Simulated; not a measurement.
```xyz
9
charge 0, multiplicity 1
Al    0.6049    1.3255   -0.1988
B    -0.3891   -0.4474   -0.9162
O    -1.0170   -1.3827   -0.3991
Al   -0.9397   -0.9028    1.4570
H    -0.2354    2.6425   -0.4341
H     2.1775    1.1803   -0.1590
H     0.0356   -1.9092    2.1769
H    -0.0116    0.5863    1.2780
H    -2.3792   -0.4375    1.8970
```

Describe the molecule in this file.

Formula Al₂BH₅O. The point group is Cs.

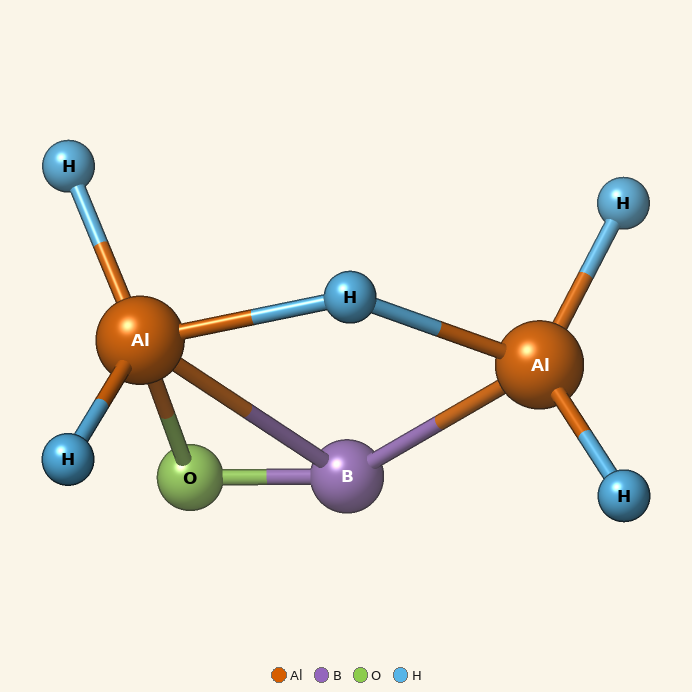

Source: calculation with the program.

The wB97M-V/def2-TZVPP run behind this (9 atoms in its input) took 12 s of wall time on 2 threads of Arm Neoverse V2. The host was shared, so the time is rough. The program was a development build.
